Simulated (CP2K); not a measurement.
# CuNH4O (SMILES [NH2][Cu-][OH2+]) at GFN1-xTB

Aim: the energy difference between two shapes of CuNH4O at GFN1-xTB, from 2 runs. 

The calculation is run with CP2K 2026.2.

### Step 1. Starting point

CuNH4O: 7 atoms, total charge 0, spin state singlet. SMILES: `[NH2][Cu-][OH2+]`. The shape comes from GFN2-xTB, which is rough for such elements, and wasn't checked as a minimum. This is one conformer, not always the lowest.

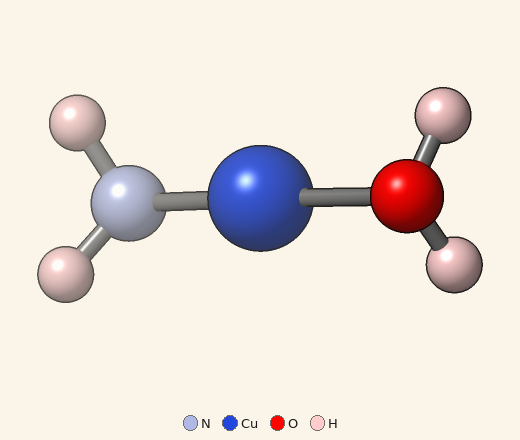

The structure, seen from a chosen angle (nitrogen light blue, copper blue, oxygen red, hydrogen pink).

### Step 2. The energy at GFN1-xTB

The input, molecule.xyz:

```xyz
7

N     -1.094380     1.198870    -0.550480
Cu    -0.000880    -0.020650     0.121230
O      1.149070    -1.364360     0.699970
H     -0.784680     2.160840    -0.541550
H     -2.045840     1.204080    -0.210160
H      0.799870    -2.115830     0.192440
H      1.976840    -1.062950     0.288530
```

The input, mol.inp:

```
&GLOBAL
   PROJECT mol
   RUN_TYPE ENERGY
   PRINT_LEVEL MEDIUM
&END GLOBAL

&FORCE_EVAL
   METHOD Quickstep
   &DFT
      CHARGE 0
      MULTIPLICITY 1
      &QS
         METHOD XTB
         EPS_DEFAULT 1.0E-10
         &XTB
            GFN_TYPE 1
            CHECK_ATOMIC_CHARGES F
         &END XTB
      &END QS
      &POISSON
         PERIODIC NONE
         POISSON_SOLVER ANALYTIC
      &END POISSON
      &SCF
         SCF_GUESS ATOMIC
         EPS_SCF 1.0E-06
         MAX_SCF 80
         ADDED_MOS 8
         &DIAGONALIZATION
            ALGORITHM STANDARD
         &END DIAGONALIZATION
         &MIXING
            METHOD BROYDEN_MIXING
            ALPHA 0.4
            NBUFFER 8
         &END MIXING
         &SMEAR ON
            METHOD FERMI_DIRAC
            ELECTRONIC_TEMPERATURE [K] 300
         &END SMEAR
      &END SCF
      &PRINT
         &MOMENTS
            PERIODIC F
            REFERENCE COM
            MAX_MOMENT 1
         &END MOMENTS
         &MO ON
            ENERGIES T
            OCCUPATION_NUMBERS T
            NDIGITS 6
            &EACH
               QS_SCF 0
            &END EACH
            ADD_LAST NUMERIC
         &END MO
         &HIRSHFELD OFF
         &END HIRSHFELD
      &END PRINT
   &END DFT
   &SUBSYS
      &CELL
         ABC [angstrom] 12 12.3 9.3
         PERIODIC NONE
      &END CELL
      &TOPOLOGY
         COORD_FILE_NAME molecule.xyz
         COORD_FILE_FORMAT XYZ
         &CENTER_COORDINATES
         &END CENTER_COORDINATES
      &END TOPOLOGY
   &END SUBSYS
&END FORCE_EVAL
```

Launch:

```bash
OMP_NUM_THREADS=1 cp2k.psmp -i mol.inp > mol.out 2>&1
```

What it wrote:

```text
CP2K| version string:                                       CP2K version 2026.2
[...]
 GLOBAL| Method name                                                        CP2K
[...]
 GLOBAL| Run type                                                         ENERGY
[...]
                             - Atoms:                                          7
[...]
                             - Spherical basis functions:                     25
[...]
 Number of electrons:                                                         26
[...]
     1 NoMix/Diag. 0.40E+00    0.0     0.60389886       -14.4144143879 -1.44E+01
[...]
    35 Broy./Diag. 0.40E+00    0.0     0.00000084       -14.5136661912 -4.09E-08
  *** SCF run converged in    35 steps ***
[...]
  Fermi energy:                                                -0.24877855875333
[...]
 TB_DIPOLE| Moment [Debye]          2.69909087      -2.71113289       0.11633532
 TB_DIPOLE| Derivative [a.u.]       0.00000000       0.00000000       0.00000000
[...]
 ENERGY| Total FORCE_EVAL ( QS ) energy [hartree]            -14.513666191227596
[...]
```

Run time: 1 s. Hardware: 1 thread of Intel Xeon Platinum 8375C at 2.90GHz (Ice Lake), shared host; peak memory 0.19 GiB.

### Step 3. The distorted shape at the same level

The input, molecule.xyz:

```xyz
7

N     -1.094684     1.182071    -0.526489
Cu    -0.007058    -0.016241     0.126681
O      1.124705    -1.353916     0.709692
H     -0.759334     2.155708    -0.545643
H     -2.021285     1.232473    -0.226515
H      0.804796    -2.128757     0.185022
H      1.995883    -1.047080     0.300722
```

The input, calc.inp:

```
&GLOBAL
 PROJECT_NAME calc
 RUN_TYPE ENERGY
 PRINT_LEVEL MEDIUM
&END GLOBAL
&FORCE_EVAL
 METHOD QUICKSTEP
 &DFT
  CHARGE 0
  MULTIPLICITY 1
  &QS
   METHOD XTB
   EPS_DEFAULT 1.0E-10
   &XTB
    GFN_TYPE 1
    CHECK_ATOMIC_CHARGES F
   &END XTB
  &END QS
  &POISSON
   PERIODIC NONE
   POISSON_SOLVER ANALYTIC
  &END POISSON
  &SCF
   SCF_GUESS ATOMIC
   EPS_SCF 1.0E-06
   MAX_SCF 80
   ADDED_MOS 8
   &DIAGONALIZATION
    ALGORITHM STANDARD
   &END DIAGONALIZATION
   &MIXING
    METHOD BROYDEN_MIXING
    ALPHA 0.4
    NBUFFER 8
   &END MIXING
   &SMEAR ON
    METHOD FERMI_DIRAC
    ELECTRONIC_TEMPERATURE [K] 300
   &END SMEAR
  &END SCF
  &PRINT
   &MOMENTS
    PERIODIC F
    REFERENCE COM
    MAX_MOMENT 1
   &END MOMENTS
   &MO ON
    ENERGIES T
    OCCUPATION_NUMBERS T
    NDIGITS 6
    &EACH
     QS_SCF 0
    &END EACH
    ADD_LAST NUMERIC
   &END MO
   &HIRSHFELD OFF
   &END HIRSHFELD
  &END PRINT
 &END DFT
 &SUBSYS
  &CELL
   ABC [angstrom] 12 12.3 9.3
   PERIODIC NONE
  &END CELL
  &TOPOLOGY
   COORD_FILE_NAME molecule.xyz
   COORD_FILE_FORMAT XYZ
   &CENTER_COORDINATES
   &END CENTER_COORDINATES
  &END TOPOLOGY
 &END SUBSYS
&END FORCE_EVAL
```

Launch:

```bash
OMP_NUM_THREADS=1 cp2k.psmp -i calc.inp -o calc.out
```

What it wrote:

```text
CP2K| version string:                                       CP2K version 2026.2
[...]
 GLOBAL| Method name                                                        CP2K
[...]
 GLOBAL| Run type                                                         ENERGY
[...]
                             - Atoms:                                          7
[...]
                             - Spherical basis functions:                     25
[...]
 Number of electrons:                                                         26
[...]
     1 NoMix/Diag. 0.40E+00    0.0     0.58306620       -14.4076735756 -1.44E+01
[...]
    68 Broy./Diag. 0.40E+00    0.0     0.00000068       -14.5084832153  7.32E-06
  *** SCF run converged in    68 steps ***
[...]
  Fermi energy:                                                -0.25058016056795
[...]
 TB_DIPOLE| Moment [Debye]          2.79369262      -2.68588078       0.03884451
 TB_DIPOLE| Derivative [a.u.]       0.00000000       0.00000000       0.00000000
[...]
 ENERGY| Total FORCE_EVAL ( QS ) energy [hartree]            -14.508483215273069
[...]
```

Wall time 1.6 s (1 thread of Intel Xeon Platinum 8375C at 2.90GHz (Ice Lake), shared host); peak memory 0.19 GiB.

### Step 4. Outcome

At GFN1-xTB:

| quantity | value |
| --- | --- |
| first shape: total energy | -14.51367 Eh |
| first shape: dipole moment (from atomic charges alone) | 3.83 D |
| first shape: HOMO energy | -9.00 eV |
| first shape: LUMO energy | -5.87 eV |
| first shape: HOMO–LUMO gap | 3.12 eV |
| first shape: dispersion energy | -3.47 kJ/mol |
| distorted shape: total energy | -14.50848 Eh |
| distorted shape: dipole moment (from atomic charges alone) | 3.88 D |
| distorted shape: HOMO energy | -8.95 eV |
| distorted shape: LUMO energy | -5.92 eV |
| distorted shape: HOMO–LUMO gap | 3.02 eV |
| distorted shape: dispersion energy | -3.48 kJ/mol |
| energy change with the atoms displaced | 0.141 eV |

**Reading.** With the atoms displaced the energy rises by 0.14 eV (13.6 kJ/mol). The first shape isn't relaxed at this level, so the change isn't measured from a minimum. The dipole (first shape) comes from point charges on the atoms alone, without atomic dipoles, so it is partial. The dipole (distorted shape) comes from point charges on the atoms alone, without atomic dipoles, so it is partial.
